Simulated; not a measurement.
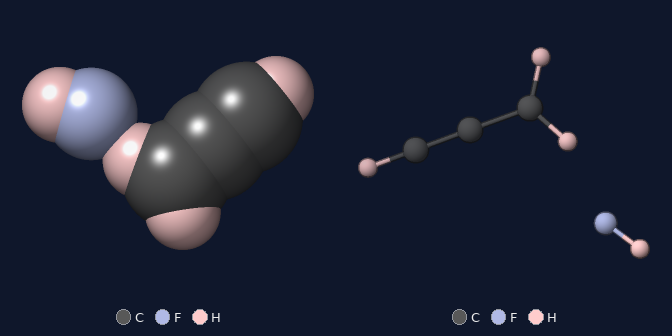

Two views of one molecule.

State: charge +1, singlet. The geometry was computed by an optimisation with PBE0-D4/def2-TZVP. No frequency run is at hand to confirm it as a minimum.

### What is the molecular formula?

C₃H₄F⁺, 8 atoms: 3 carbon, 4 hydrogen and 1 fluorine. Judged by distances it falls into 2 fragments: C3H3, HF.

### Count the bonded pairs by element.

3 C–H, 2 C–C, 1 F–H. Sticks follow a distance rule.

### How many atoms are distinct by symmetry?

8: 1 C, 1 C, 1 C, 1 F, 1 H, 1 H, 1 H, 1 H.

### Which point group does it belong to?

Cs.

The PBE0-D4/def2-TZVP run behind this (8 atoms in its input) needed 34 s on 2 threads of Arm Neoverse V2. The host was shared, so the time is rough. The program was a development build.
